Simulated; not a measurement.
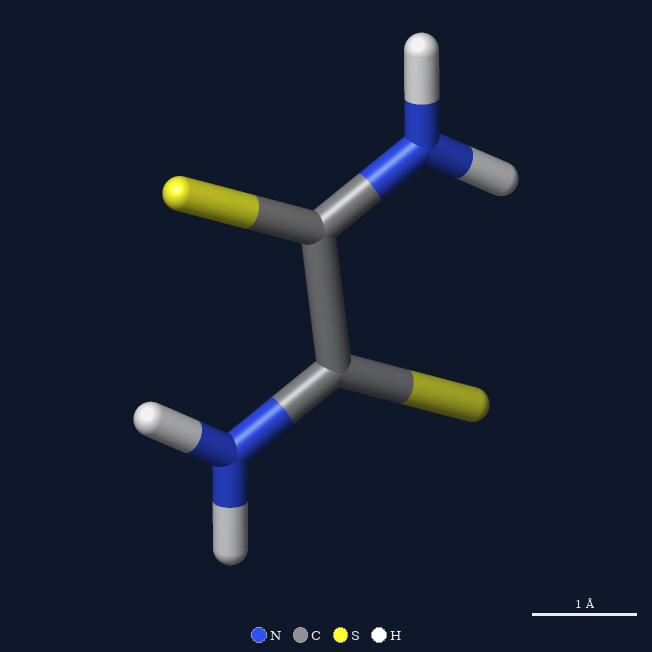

The picture shows the input geometry.

Input file:

```yaml
crystal:
  periodic: [false, false, false]
  atoms:
    - {symbol: N, position_ang: [-0.347846, -1.722220, -0.181925]}
    - {symbol: C, position_ang: [0.400081, -0.634817, -0.137005]}
    - {symbol: S, position_ang: [2.036405, -0.606419, -0.348305]}
    - {symbol: C, position_ang: [-0.400159, 0.634890, 0.136422]}
    - {symbol: N, position_ang: [0.347864, 1.722196, 0.182080]}
    - {symbol: S, position_ang: [-2.036395, 0.606403, 0.348383]}
    - {symbol: H, position_ang: [0.075700, -2.616577, -0.355678]}
    - {symbol: H, position_ang: [-1.347325, -1.611399, -0.035925]}
    - {symbol: H, position_ang: [-0.075609, 2.616479, 0.356391]}
    - {symbol: H, position_ang: [1.347275, 1.611444, 0.035565]}
basis:
  gaussian: {orbitals: "6-31G*"}
hamiltonian: {xc: {name: r2SCAN}, dispersion: d4}
md: {timestep: 1 fs, n_steps: 20, ensemble: nve, temperature: 1500, initial_velocities: maxwell_boltzmann, seed: 984}
```

It was started with:

```sh
dft run in.yaml --threads 4 --pin off --events-out ev --progress --plain --max-ram 10444MiB
```

Result (its end):

```
mean field -26784.05113053 eV, -984.2957241650 hartree, gradient 2.0e-5 eV, S^2 0.000000; 1 other end points of the search recorded, 0 dependent functions left out
the calculation of the forces begins
reference -26784.05113885 eV, -984.2957244708 hartree; 31, 31 occupied and 75, 75 virtual orbitals, 1282 factors
md step    20: t =    20.00 fs  T =   646.6 K  F+E_penalty+E_count = -26784.12587237 eV  E_kin = 0.668639 eV  conserved = -26783.45723305 eV  (56 SCF iters, 3 dispersion substeps)
Total energy: -26784.12588069 eV, -984.2984711827 hartree
Atom 0 at    -0.361343    -1.810392    -0.165364 Å, force     0.031017    -0.382815    -1.566075 eV/Å
Atom 1 at     0.341977    -0.674028    -0.279856 Å, force     1.450422     1.563714     1.276516 eV/Å
Atom 2 at     2.009333    -0.549572    -0.274779 Å, force     0.115889    -1.083185    -0.880518 eV/Å
Atom 3 at    -0.387864     0.668166     0.048916 Å, force    -0.604864    -0.739198     0.494393 eV/Å
Atom 4 at     0.487278     1.710475     0.162300 Å, force    -2.686486     1.468684     0.912468 eV/Å
Atom 5 at    -2.046113     0.590095     0.391014 Å, force     1.153793     0.634642    -0.058158 eV/Å
Atom 6 at    -0.054761    -2.598786    -0.770188 Å, force    -0.154577     0.648469     0.957136 eV/Å
Atom 7 at    -1.356247    -1.610807    -0.147185 Å, force    -0.562908    -0.248424     0.015183 eV/Å
Atom 8 at     0.186720     2.653301     0.552275 Å, force     0.041609    -1.809463    -0.946189 eV/Å
Atom 9 at     1.190585     1.725710    -0.539397 Å, force     1.216104    -0.052422    -0.204755 eV/Å
Dipole moment:    -0.088590     0.138450    -0.323107 e Å
```

The run converged.

The calculation behind this (10 atoms in its input) needed 58 s of wall time on 4 threads of Arm Neoverse V1. The host was shared with other jobs. The program was a development build.
